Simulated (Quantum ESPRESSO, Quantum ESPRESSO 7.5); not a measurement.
# 1T-BiTeI, 1 layer: a series in the field along the normal

Wanted: a table for 1T-BiTeI, 1 layer against the field along the normal, and what can be fitted to it.

Calculated with Quantum ESPRESSO 7.5; plane-wave DFT, PBE, PseudoDojo fully relativistic norm-conserving pseudopotentials (geometry by pw.x at PBE-D3(BJ), GBRV ultrasoft).

### Step 1. The starting structure

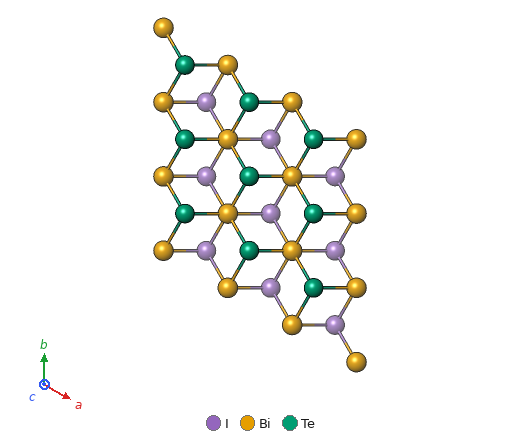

The cell as given, from above (iodine purple, bismuth orange, tellurium teal). 3×3×1 cells are drawn. Some periodic images of atoms are drawn too.

The cell holds 3 atoms: 1 I, 1 Bi and 1 Te. Its edges and angles: a = 4.377 Å, b = 4.377 Å, c = 20.226 Å, α = 90.0°, β = 90.0°, γ = 120.0°. It derives from BiTeI. Vacuum lies along c.

Set-up: Cell and atoms are relaxed without a field with a D3(BJ) correction and then held. Sawtooth field with dipole correction, 17 Å of vacuum in the starting cell, Fermi-Dirac smearing of 0.002 Ry; bands along a path at each field. Spin-orbit coupling with fully relativistic files.

Members -0.1, 0.2 and -0.2 took the same steps and show in the table alone.

This sheet is a model structure: its symmetry is held, and its stability is not tested here.

### Step 2. Variable-cell relaxation of the reference

What the set-up leaves free in this member is relaxed.

ref.relax.in

```
&control
  prefix = 'ref.relax'
  outdir = './out'
  pseudo_dir = './pseudo'
  nstep = 80
  forc_conv_thr = 0.0004
  calculation = 'vc-relax'
  etot_conv_thr = 1e-06
/
&system
  ibrav = 0
  nat = 3
  ntyp = 3
  ecutwfc = 50
  ecutrho = 250
  vdw_corr = 'grimme-d3'
  dftd3_version = 4
  occupations = 'smearing'
  smearing = 'fd'
  degauss = 0.004
/
&electrons
  conv_thr = 1e-09
  mixing_beta = 0.4
  electron_maxstep = 120
  mixing_mode = 'plain'
/
&ions
/
&cell
  cell_dofree = '2Dxy'
  press_conv_thr = 0.3
/
ATOMIC_SPECIES
  I   126.9045  i_pbe_v1.uspp.F.UPF
  Bi  208.9804  bi_pbe_v1.uspp.F.UPF
  Te  127.6000  te_pbe_v1.uspp.F.UPF
CELL_PARAMETERS angstrom
  4.37725000000000 0.00000000000000 0.00000000000000
  -2.18862500000000 3.79080969871543 0.00000000000000
  0.00000000000000 0.00000000000000 20.22564813856289
ATOMIC_POSITIONS crystal
  I   0.666666666700 0.333333333300 0.420258472894
  Bi  0.000000000000 0.000000000000 0.503571628694
  Te  0.333333333300 0.666666666700 0.579741527106
K_POINTS automatic
  6 6 1 0 0 0
```

Run with:

```sh
OMP_NUM_THREADS=1 mpirun -n 4 pw.x -nk 2 -in ref.relax.in > ref.relax.out
```

The log of the run:

```text
Program PWSCF v.7.5 starts
[citation notice left out]

     Parallel version (MPI & OpenMP), running on       4 processor cores
     Number of MPI processes:                 4
     Threads/MPI process:                     1

     MPI processes distributed on     1 nodes
[...]
Current dimensions of program PWSCF are:
     Max number of different atomic species (ntypx) = 10
     Max number of k-points (npk) =  40000
     Max angular momentum in pseudopotentials (lmaxx) =  4
     Message from routine setup:
     using ibrav=0 with symmetry is DISCOURAGED, use correct ibrav instead

     K-points division:     npool     =       2
     R & G space division:  proc/nbgrp/npool/nimage =       2
     Subspace diagonalization in iterative solution of the eigenvalue problem:
     a serial algorithm will be used

     Parallelization info
     --------------------
     sticks:   dense  smooth     PW     G-vecs:    dense   smooth      PW
     Min         582     477    132                75519    54129    8278
     Max         583     478    133                75526    54134    8279
     Sum        1165     955    265               151045   108263   16557

     Using Slab Decomposition

     bravais-lattice index     =            0
     lattice parameter (alat)  =       8.2718  a.u.
     unit-cell volume          =    2264.8132 (a.u.)^3
     number of atoms/cell      =            3
     number of atomic types    =            3
     number of electrons       =        28.00
     number of Kohn-Sham states=           18
     kinetic-energy cutoff     =      50.0000  Ry
     charge density cutoff     =     250.0000  Ry
     scf convergence threshold =      1.0E-09
     mixing beta               =       0.4000
     number of iterations used =            8  plain     mixing
     energy convergence thresh.=      1.0E-06
     force convergence thresh. =      4.0E-04
     press convergence thresh. =      3.0E-01
     Exchange-correlation= SLA  PW   PBE  PBE
                           (   1   4   3   4   0   0   0)
     nstep                     =           80

     celldm(1)=   8.271804  celldm(2)=   0.000000  celldm(3)=   0.000000
     celldm(4)=   0.000000  celldm(5)=   0.000000  celldm(6)=   0.000000

     crystal axes: (cart. coord. in units of alat)
               a(1) = (   1.000000   0.000000   0.000000 )
               a(2) = (  -0.500000   0.866025   0.000000 )
               a(3) = (   0.000000   0.000000   4.620629 )

     reciprocal axes: (cart. coord. in units 2 pi/alat)
               b(1) = (  1.000000  0.577350 -0.000000 )
               b(2) = (  0.000000  1.154701  0.000000 )
               b(3) = (  0.000000 -0.000000  0.216421 )

     PseudoPot. # 1 for I  read from file:
     ./pseudo/i_pbe_v1.uspp.F.UPF
     Pseudo is Ultrasoft + core correction, Zval =  7.0
     Generated by new atomic code, or converted to UPF format
     Using radial grid of  893 points,  6 beta functions with:
                l(1) =   0
                l(2) =   0
                l(3) =   1
                l(4) =   1
                l(5) =   2
                l(6) =   2
     Q(r) pseudized with  8 coefficients,  rinner =    1.500   1.500   1.500
                                                       1.500   1.500

     PseudoPot. # 2 for Bi read from file:
     ./pseudo/bi_pbe_v1.uspp.F.UPF
     Pseudo is Ultrasoft + core correction, Zval = 15.0
     Generated by new atomic code, or converted to UPF format
     Using radial grid of  899 points,  6 beta functions with:
                l(1) =   0
                l(2) =   0
                l(3) =   1
                l(4) =   1
                l(5) =   2
                l(6) =   2
     Q(r) pseudized with  6 coefficients,  rinner =    1.000   1.000   1.000
                                                       1.000   1.000

     PseudoPot. # 3 for Te read from file:
     ./pseudo/te_pbe_v1.uspp.F.UPF
     Pseudo is Ultrasoft + core correction, Zval =  6.0
     Generated by new atomic code, or converted to UPF format
     Using radial grid of  891 points,  5 beta functions with:
                l(1) =   0
                l(2) =   0
                l(3) =   1
                l(4) =   1
                l(5) =   2
     Q(r) pseudized with  6 coefficients,  rinner =    1.800   1.800   1.800
                                                       1.800   1.800

     atomic species   valence    mass     pseudopotential
     I                 7.00   126.90450     I ( 1.00)
     Bi               15.00   208.98040     Bi( 1.00)
     Te                6.00   127.60000     Te( 1.00)

      6 Sym. Ops. (no inversion) found

   Cartesian axes

     site n.     atom                  positions (alat units)
         1        I      tau(   1) = (   0.5000000   0.2886751   1.9418585  )
         2        Bi     tau(   2) = (   0.0000000   0.0000000   2.3268177  )
         3        Te     tau(   3) = (  -0.0000000   0.5773503   2.6787705  )

     --------------------------------------------
     DFT-D3 Dispersion Correction (3-body terms):
     --------------------------------------------
       Reference C6 values for interpolation:

         atom   Coordination number   C6
         Te         0.000           851.07
         Te         0.981           850.20
         Te         1.964           837.16
         I          0.000           703.93
         I          0.997           717.00
         Bi         0.000          1235.06
         Bi         0.982          1188.09
         Bi         1.966          1132.10
         Bi         2.950          1067.76

       Values used:

         atom   Coordination number  R0_AB[au]  C6      C8
         I          3.292            3.532    717.00  65856.01
         Bi         6.035            3.890   1067.76 147315.96
         Te         3.117            3.676    837.16  84978.06

         Molecular C6 ( Ry / a.u.^6 ) =      7805.74

     number of k points=     7  Fermi-Dirac smearing, width (Ry)=  0.0040
                       cart. coord. in units 2pi/alat
        k(    1) = (   0.0000000   0.0000000   0.0000000), wk =   0.0555556
        k(    2) = (   0.0000000   0.1924501   0.0000000), wk =   0.3333333
        k(    3) = (   0.0000000   0.3849002   0.0000000), wk =   0.3333333
        k(    4) = (   0.0000000  -0.5773503   0.0000000), wk =   0.1666667
        k(    5) = (   0.1666667   0.2886751   0.0000000), wk =   0.3333333
        k(    6) = (   0.1666667   0.4811252   0.0000000), wk =   0.6666667
        k(    7) = (   0.3333333   0.5773503   0.0000000), wk =   0.1111111

[...]
0.00000000   0.00006592   0.00000000            0.00        9.70        0.00
   0.00000000  -0.00000000   0.00011505            0.00       -0.00       16.92

     Energy error            =      8.1E-03 Ry
     Gradient error          =      4.7E-02 Ry/Bohr
     Cell gradient error     =      9.7E+00 kbar

     number of scf cycles    =   3
     number of bfgs steps    =   2

     enthalpy           old  =    -277.5403737499 Ry
     enthalpy           new  =    -277.5484462431 Ry

     CASE: enthalpy          _new < enthalpy          _old

     new trust radius        =       0.1203072395 bohr
     new conv_thr            =       0.0000000010 Ry

     new unit-cell volume =   2313.38535 a.u.^3 (   342.80834 Ang^3 )
     density =      2.24509 g/cm^3

CELL_PARAMETERS (angstrom)
   4.423939204   0.000000000   0.000000000
  -2.211969602   3.831243736   0.000000000
   0.000000000   0.000000000  20.225648139

ATOMIC_POSITIONS (crystal)
I                0.6666666667        0.3333333333        0.4131046568
Bi              -0.0000000000       -0.0000000000        0.5054936880
Te               0.3333333333        0.6666666667        0.5849732838

[...]
NEW-OLD atomic charge density approx. for the potential
     New effective cutoffs (rho, wfc):  249.81   49.99

     Check: negative core charge=   -0.000001

     negative rho (up, down):  4.479E-02 0.000E+00

     total cpu time spent up to now is       59.7 secs

     per-process dynamical memory:    82.6 Mb

[...]
!    total energy              =    -277.55683889 Ry
[...]
Total force =     0.037927     Total SCF correction =     0.000047
[...]
number of bfgs steps    =   3
[...]
new trust radius        =       0.1804608593 bohr
[...]
!    total energy              =    -277.56229379 Ry
[...]
Total force =     0.009183     Total SCF correction =     0.000082
[...]
number of bfgs steps    =   4
[...]
new trust radius        =       0.0414528451 bohr
[...]
!    total energy              =    -277.56257323 Ry
[...]
Total force =     0.003609     Total SCF correction =     0.000015
[...]
number of bfgs steps    =   5
[...]
new trust radius        =       0.0190982172 bohr
[...]
!    total energy              =    -277.56269716 Ry
[...]
Total force =     0.001609     Total SCF correction =     0.000015
[...]
number of bfgs steps    =   6
[...]
new trust radius        =       0.0210080389 bohr
[...]
!    total energy              =    -277.56289048 Ry
[...]
Total force =     0.000914     Total SCF correction =     0.000008
[...]
number of bfgs steps    =   7
[...]
new trust radius        =       0.0315120583 bohr
[...]
!    total energy              =    -277.56323933 Ry
[...]
Total force =     0.002728     Total SCF correction =     0.000002
[...]
number of bfgs steps    =   8
[...]
new trust radius        =       0.0472680875 bohr
[...]
!    total energy              =    -277.56365488 Ry
[...]
Total force =     0.004275     Total SCF correction =     0.000007
[...]
number of bfgs steps    =   9
[...]
new trust radius        =       0.0709021313 bohr
[...]
!    total energy              =    -277.56409547 Ry
[...]
Total force =     0.004869     Total SCF correction =     0.000004
[...]
number of bfgs steps    =  10
[...]
new trust radius        =       0.0721379928 bohr
[...]
!    total energy              =    -277.56432795 Ry
[...]
Total force =     0.003244     Total SCF correction =     0.000010
[...]
number of bfgs steps    =  11
[...]
new trust radius        =       0.0107049600 bohr
[...]
!    total energy              =    -277.56436691 Ry
[...]
Total force =     0.001468     Total SCF correction =     0.000002
[...]
number of bfgs steps    =  12
[...]
new trust radius        =       0.0123242802 bohr
[...]
!    total energy              =    -277.56437806 Ry
[...]
Total force =     0.000244     Total SCF correction =     0.000005
[...]
number of bfgs steps    =  13
[...]
new trust radius        =       0.0014317272 bohr
[...]
Self-consistent Calculation

     iteration #  1     ecut=    50.00 Ry     beta= 0.40
     Davidson diagonalization with overlap
     ethr =  1.00E-06,  avg # of iterations =  2.0

     Threshold (ethr) on eigenvalues was too large:
     Diagonalizing with lowered threshold

     Davidson diagonalization with overlap
     ethr =  2.17E-10,  avg # of iterations =  5.3

     negative rho (up, down):  3.967E-02 0.000E+00

     total cpu time spent up to now is      295.6 secs

     total energy              =    -277.56437816 Ry
     estimated scf accuracy    <       0.00000002 Ry

[...]
iteration #  6     ecut=    50.00 Ry     beta= 0.40
[...]
negative rho (up, down):  3.967E-02 0.000E+00

[...]
End of self-consistent calculation

          k = 0.0000 0.0000 0.0000 ( 13611 PWs)   bands (ev):

   -24.4692 -24.4692 -24.4625 -24.4571 -24.4571 -14.5911 -13.2095 -10.0181
    -3.7316  -2.9423  -2.9423  -2.3974  -2.3043  -2.3043  -0.3064   0.3583
     0.3583   2.9862

          k = 0.0000 0.1941 0.0000 ( 13522 PWs)   bands (ev):

   -24.4708 -24.4656 -24.4605 -24.4590 -24.4574 -14.3939 -13.0945 -10.2100
    -4.2973  -3.6656  -3.3634  -3.0562  -2.3631  -1.9738   0.0829   0.7263
     0.9191   3.3220

          k = 0.0000 0.3882 0.0000 ( 13528 PWs)   bands (ev):

   -24.4754 -24.4632 -24.4609 -24.4553 -24.4547 -13.9006 -12.8134 -10.8030
    -5.3491  -4.3332  -3.9378  -3.0967  -2.6335  -2.5622   0.3741   1.1436
     1.3450   3.1904

          k =-0.0000-0.5822 0.0000 ( 13518 PWs)   bands (ev):

   -24.4780 -24.4647 -24.4607 -24.4521 -24.4520 -13.5699 -12.5870 -11.2973
    -5.7570  -4.4773  -4.1643  -3.3426  -2.7471  -2.6641   0.3760   1.2354
     1.2596   2.9024

          k = 0.1681 0.2911 0.0000 ( 13529 PWs)   bands (ev):

   -24.4722 -24.4635 -24.4613 -24.4586 -24.4547 -14.0437 -12.8909 -10.6149
    -4.8528  -4.6492  -3.7411  -3.1019  -2.8271  -2.0665   0.5280   1.0186
     1.3188   3.6050

          k = 0.1681 0.4852 0.0000 ( 13516 PWs)   bands (ev):

   -24.4744 -24.4631 -24.4624 -24.4557 -24.4520 -13.5955 -12.5534 -11.2860
    -5.5122  -4.8734  -4.3638  -3.2974  -2.9068  -2.4111   0.7966   1.1661
     1.4426   3.5596

[...]
the Fermi energy is    -1.0869 ev

!    total energy              =    -277.56437817 Ry
     estimated scf accuracy    <          3.5E-12 Ry
     smearing contrib. (-TS)   =      -0.00000000 Ry
     internal energy E=F+TS    =    -277.56437817 Ry

     The total energy is F=E-TS. E is the sum of the following terms:
     one-electron contribution =    -677.38177651 Ry
     hartree contribution      =     344.60359230 Ry
     xc contribution           =    -127.41456476 Ry
     ewald contribution        =     182.68836201 Ry
     DFT-D3 Dispersion         =      -0.05999121 Ry

     convergence has been achieved in   6 iterations

     negative rho (up, down):  3.967E-02 0.000E+00

     Forc
```

Elapsed: 5.7 min, on 4 MPI ranks of Arm Neoverse V1, shared host; peak memory 0.86 GiB.

Relaxation path:

| step | energy less that of the first step (eV) | largest force (eV/Å) | volume (Å³) |
| --- | --- | --- | --- |
| 1 | 0.0000 | 1.8747 | 335.61 |
| 2 | -0.1262 | 1.5455 | 337.70 |
| 3 | -0.2360 | 1.2112 | 339.84 |
| 4 | -0.3502 | 0.7604 | 342.81 |
| 5 | -0.4244 | 0.1789 | 346.74 |
| 6 | -0.4282 | 0.0662 | 347.14 |
| 7 | -0.4299 | 0.0327 | 346.78 |
| 8 | -0.4325 | 0.0183 | 345.80 |
| 9 | -0.4373 | 0.0573 | 343.54 |
| 10 | -0.4429 | 0.0894 | 340.18 |
| 11 | -0.4489 | 0.1016 | 335.16 |
| 12 | -0.4521 | 0.0679 | 330.10 |
| 13 | -0.4526 | 0.0308 | 329.58 |
| 14 | -0.4528 | 0.0051 | 329.89 |
| 15 | -0.4528 | 0.0033 | 329.99 |
| 16 | -0.4528 | 0.0038 | 329.99 |

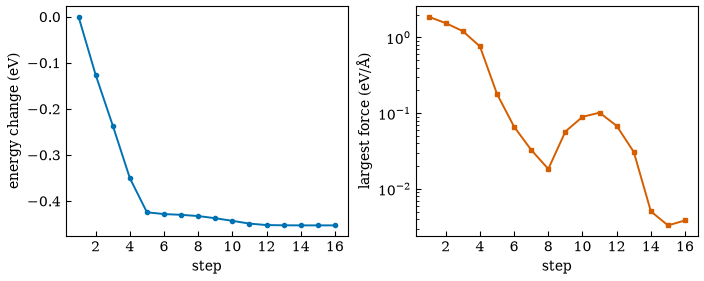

Energy and largest force along the relaxation.

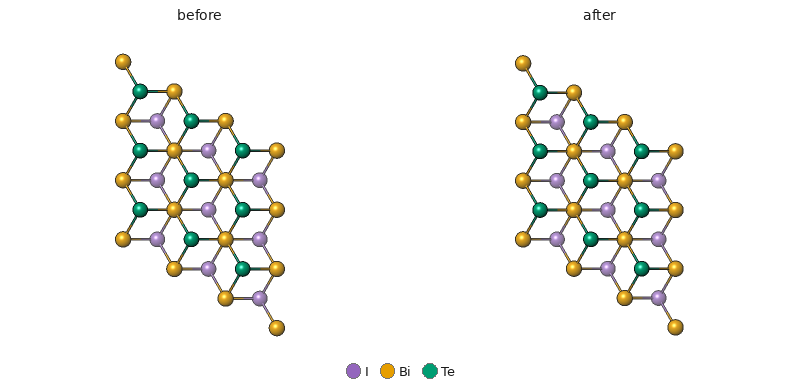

Before and after, at one scale.

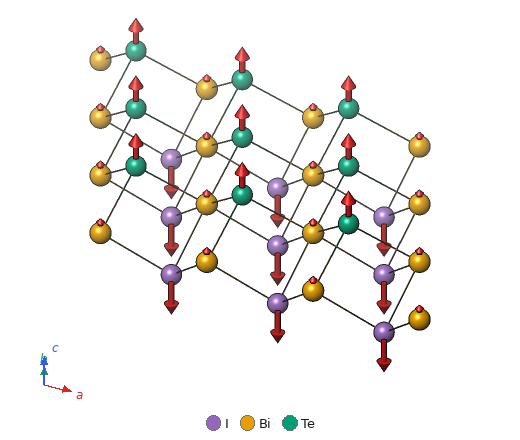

Displacements in the relaxation, exaggerated, measured against the changing cell; the longest in the cell stands for 0.33 Å. 3×3×1 cells are drawn. Some periodic images of atoms are drawn too.

| cell as run | before | after | change |
| --- | --- | --- | --- |
| a (Å) | 4.377 | 4.340 | -0.8 % |
| b (Å) | 4.377 | 4.340 | -0.8 % |

The atoms that moved most (Å, along periodic axes as changes of fractional coordinates times the final cell, across vacuum about the mean position):

| atom | dx | dy | dz | length |
| --- | --- | --- | --- | --- |
| I1 | 0.000 | 0.000 | -0.331 | 0.331 |
| Te3 | 0.000 | 0.000 | 0.261 | 0.261 |
| Bi2 | 0.000 | 0.000 | 0.070 | 0.070 |

The relaxed structure:

```
CELL_PARAMETERS angstrom
4.34045 0.00000 0.00000
-2.17023 3.75894 0.00000
0.00000 0.00000 20.22565
ATOMIC_POSITIONS crystal
I 0.66667 0.33333 0.40390
Bi 0.00000 0.00000 0.50703
Te 0.33333 0.66667 0.59265
```

 The last row is no step: it is a fresh SCF in the final cell with a new plane-wave basis, +0 meV from the row before.

Read from the output:

| Item | Value |
| --- | --- |
| free energy | -3776.4557 eV |
| Fermi energy | -1.087 eV |

(Continued in part 2 of 4.)

[Logs are printed without paths, hosts, clocks, repeated set-up lines and the standing remarks that a program may print on its own settings, such as how far it seeks lower states.]

[Hosts, paths, dates, database ids (printed as entryN), source tags and the programs' standing remarks are cut or masked in the printed files.]

[Maps of the electrostatic potential energy from the unnamed code leave out the sawtooth potential of an applied field or a dipole correction, so their vacuum need not be flat; planar profiles and work functions include it.]
